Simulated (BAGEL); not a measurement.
# GaSiH4OF (SMILES [F][GaH][O][SiH3]): PBE0/6-31G(d) (density fitting with cc-pvqz-jkfit, spherical functions)

Aim: the energy change on altering one bond length of GaSiH4OF at PBE0/6-31G* (density fitting with cc-pvqz-jkfit, spherical functions), from 2 runs. 

The calculation is run with BAGEL 1.2.2.

4 further runs of the same task are left out: 3 that didn't finish, 1 set aside as unsound or not needed.

### 1 The system as given

GaSiH4OF: 8 atoms, total charge 0, spin state singlet. As SMILES, `[F][GaH][O][SiH3]`. The shape is that of a PBE0-D4/def2-TZVP optimisation. This is one conformer, not always the lowest.

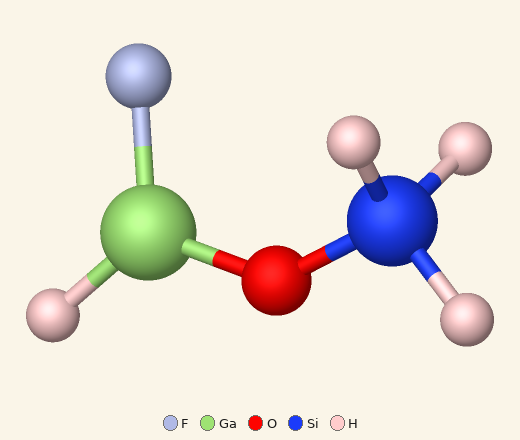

The structure, seen from a chosen angle (fluorine light blue, gallium green, oxygen red, silicon blue, hydrogen pink).

### 2 A single-point energy at PBE0/6-31G(d) (density fitting with cc-pvqz-jkfit, spherical functions)

The input, input.json:

```json
{ "bagel": [

{
  "title": "molecule",
  "basis": "6-31gs.json",
  "df_basis": "cc-pvqz-jkfit",
  "angstrom": "true",
  "geometry": [
    { "atom": "F", "xyz": [       0.857100,       1.472000,       1.846200 ] },
    { "atom": "Ga", "xyz": [       1.323900,       1.220200,       0.177500 ] },
    { "atom": "O", "xyz": [       0.322200,       0.024800,      -0.644000 ] },
    { "atom": "Si", "xyz": [      -0.952800,      -0.945800,      -0.299100 ] },
    { "atom": "H", "xyz": [       2.493100,       1.984200,      -0.463100 ] },
    { "atom": "H", "xyz": [      -1.287500,      -1.717200,      -1.523200 ] },
    { "atom": "H", "xyz": [      -0.618600,      -1.894300,       0.796900 ] },
    { "atom": "H", "xyz": [      -2.137300,      -0.143800,       0.108800 ] }
  ]
},

{ "title": "ks", "xc_func": "pbe0" },

{ "title": "print", "file": "orbitals.molden", "orbitals": "true" }

]}
```

The basis set 6-31G* is read from a file made from the Basis Set Exchange's data (not shown).

Launch:

```
$ BAGEL_NUM_THREADS=1 BAGEL input.json > input.out
```

The program printed:

```text
* using 1 threads per process

  ===============================================================
  ===============================================================

  *** Geometry ***

  { "atom" : "F", "xyz" : [      1.619684,      2.781677,      3.488812 ] },
  { "atom" : "Ga", "xyz" : [      2.501808,      2.305844,      0.335426 ] },
  { "atom" : "O", "xyz" : [      0.608870,      0.046865,     -1.216984 ] },
  { "atom" : "Si", "xyz" : [     -1.800531,     -1.787303,     -0.565217 ] },
  { "atom" : "H", "xyz" : [      4.711276,      3.749595,     -0.875132 ] },
  { "atom" : "H", "xyz" : [     -2.433022,     -3.245038,     -2.878431 ] },
  { "atom" : "H", "xyz" : [     -1.168985,     -3.579708,      1.505923 ] },
  { "atom" : "H", "xyz" : [     -4.038912,     -0.271743,      0.205602 ] },

  Number of auxiliary basis functions:      782

  Since a DF basis is specified, we compute 2- and 3-index integrals:
    o Being stored without compression. Storage requirement is 0.046 GB

  Number of basis functions:       86
  Number of electrons      :       66

    * METHOD: MOLECULE                             0.54

  *** Kohn-Sham DFT ***

    * Removing 13152 points whose weight is below 1.00e-10
    * Grid points: 106096

  === Nuclear Repulsion ===
   350.5436075742

       - DIIS with orbital gradients will be used.

  === KS iteration (pbe0 / 6-31gs.json) ===
      0      -2313.50851406          0.11909633           0.50
      1      -2073.19189285          0.18683770           0.43
      2      -2173.21757532          0.15296498           0.43
      3      -2375.04412395          0.13632249           0.45
      4      -2384.88570345          0.07531256           0.44
      5      -2310.34770226          0.16186416           0.42
      6      -2319.12097226          0.17016910           0.43
      7      -2308.22312087          0.17255404           0.42
      8      -2372.58677798          0.12008043           0.42
      9      -2390.52108613          0.03072543           0.45
     10      -2390.74515662          0.02638538           0.42
     11      -2391.02098131          0.00683816           0.42
     12      -2391.02123219          0.00686096           0.43
     13      -2391.04750586          0.00067132           0.42
     14      -2391.04770054          0.00030626           0.42
     15      -2391.04776296          0.00005503           0.42
     16      -2391.04776449          0.00000893           0.43
     17      -2391.04776455          0.00000361           0.42
     18      -2391.04776455          0.00000168           0.44
     19      -2391.04776455          0.00000058           0.43
     20      -2391.04776455          0.00000014           0.43
     21      -2391.04776455          0.00000003           0.43
     22      -2391.04776455          0.00000002           0.43
     23      -2391.04776455          0.00000000           0.40
    * SCF iteration converged.

    * Permanent dipole moment:
           (   -0.408652,    -0.181391,     0.442896) a.u.

    * METHOD: KS                                  10.76

    * METHOD: PRINT                                0.01

  ===============================================================
```

It took 12 s on 1 thread of Intel Xeon 6975P-C (Granite Rapids), shared host; peak memory 0.5 GiB.

### 3 The distorted shape, same level

The input, input.json:

```json
{ "bagel": [

{
  "title": "molecule",
  "basis": "6-31gs.json",
  "df_basis": "cc-pvqz-jkfit",
  "angstrom": true,
  "geometry": [
    { "atom": "F", "xyz": [       1.048378,       1.617611,       1.794457 ] },
    { "atom": "Ga", "xyz": [       1.515178,       1.365811,       0.125757 ] },
    { "atom": "O", "xyz": [       0.513478,       0.170411,      -0.695743 ] },
    { "atom": "Si", "xyz": [      -0.952800,      -0.945800,      -0.299100 ] },
    { "atom": "H", "xyz": [       2.684378,       2.129811,      -0.514843 ] },
    { "atom": "H", "xyz": [      -1.287500,      -1.717200,      -1.523200 ] },
    { "atom": "H", "xyz": [      -0.618600,      -1.894300,       0.796900 ] },
    { "atom": "H", "xyz": [      -2.137300,      -0.143800,       0.108800 ] }
  ]
},

{
  "title": "ks",
  "xc_func": "pbe0",
  "charge": 0
},

{
  "title": "print",
  "file": "orbitals.molden",
  "orbitals": true
}

]}
```

The basis set 6-31G* is read from a file made from the Basis Set Exchange's data (not shown).

Launch:

```
$ BAGEL_NUM_THREADS=1 BAGEL input.json > input.out
```

The program printed:

```text
* using 1 threads per process

  ===============================================================
  ===============================================================

  *** Geometry ***

  { "atom" : "F", "xyz" : [      1.981147,      3.056842,      3.391032 ] },
  { "atom" : "Ga", "xyz" : [      2.863271,      2.581009,      0.237646 ] },
  { "atom" : "O", "xyz" : [      0.970333,      0.322030,     -1.314764 ] },
  { "atom" : "Si", "xyz" : [     -1.800531,     -1.787303,     -0.565217 ] },
  { "atom" : "H", "xyz" : [      5.072739,      4.024759,     -0.972912 ] },
  { "atom" : "H", "xyz" : [     -2.433022,     -3.245038,     -2.878431 ] },
  { "atom" : "H", "xyz" : [     -1.168985,     -3.579708,      1.505923 ] },
  { "atom" : "H", "xyz" : [     -4.038912,     -0.271743,      0.205602 ] },

  Number of auxiliary basis functions:      782

  Since a DF basis is specified, we compute 2- and 3-index integrals:
    o Being stored without compression. Storage requirement is 0.046 GB

  Number of basis functions:       86
  Number of electrons      :       66

    * METHOD: MOLECULE                             0.60

  *** Kohn-Sham DFT ***

    * Removing 12744 points whose weight is below 1.00e-10
    * Grid points: 106504

  === Nuclear Repulsion ===
   338.8977940624

       - DIIS with orbital gradients will be used.

  === KS iteration (pbe0 / 6-31gs.json) ===
      0      -2314.46118495          0.12219268           0.54
      1      -2017.43501306          0.17249473           0.50
      2      -2171.76294999          0.13071078           0.41
      3      -2354.49454633          0.13945804           0.53
      4      -2385.15682571          0.06273553           0.44
      5      -2382.90868747          0.08673647           0.48
      6      -2390.72557537          0.02675222           0.41
      7      -2390.08035816          0.04790159           0.44
      8      -2390.92981651          0.01278657           0.43
      9      -2391.01337491          0.00358389           0.43
     10      -2391.02392094          0.00227491           0.42
     11      -2391.02695494          0.00035210           0.43
     12      -2391.02702325          0.00008973           0.42
     13      -2391.02702702          0.00003560           0.39
     14      -2391.02702764          0.00000457           0.43
     15      -2391.02702765          0.00000222           0.48
     16      -2391.02702765          0.00000076           0.46
     17      -2391.02702765          0.00000026           0.46
     18      -2391.02702765          0.00000005           0.46
     19      -2391.02702765          0.00000003           0.46
     20      -2391.02702765          0.00000001           0.47
    * SCF iteration converged.

    * Permanent dipole moment:
           (    0.016534,     0.178339,     0.418949) a.u.

    * METHOD: KS                                   9.99

    * METHOD: PRINT                                0.01

  ===============================================================
```

Run time: 11 s. Hardware: 1 thread of Intel Xeon 6975P-C (Granite Rapids), shared host; peak memory 0.51 GiB.

### 4 Outcome

Level: PBE0/6-31G* (density fitting with cc-pvqz-jkfit, spherical functions).

| quantity | value |
| --- | --- |
| first shape: total energy | -2391.04776 Eh |
| first shape: dipole moment | 1.60 D |
| first shape: HOMO energy | -8.69 eV |
| first shape: LUMO energy | -1.06 eV |
| first shape: HOMO–LUMO gap | 7.64 eV |
| distorted shape: total energy | -2391.02703 Eh |
| distorted shape: dipole moment | 1.16 D |
| distorted shape: HOMO energy | -8.56 eV |
| distorted shape: LUMO energy | -0.73 eV |
| distorted shape: HOMO–LUMO gap | 7.83 eV |
| energy change with the O3–Si4 bond stretched from 1.639 to 1.885 Å | 0.564 eV |

In words: With the O3–Si4 bond stretched from 1.639 to 1.885 Å the energy rises by 0.56 eV (54.4 kJ/mol). The first shape isn't relaxed at this level, so the change isn't measured from a minimum.
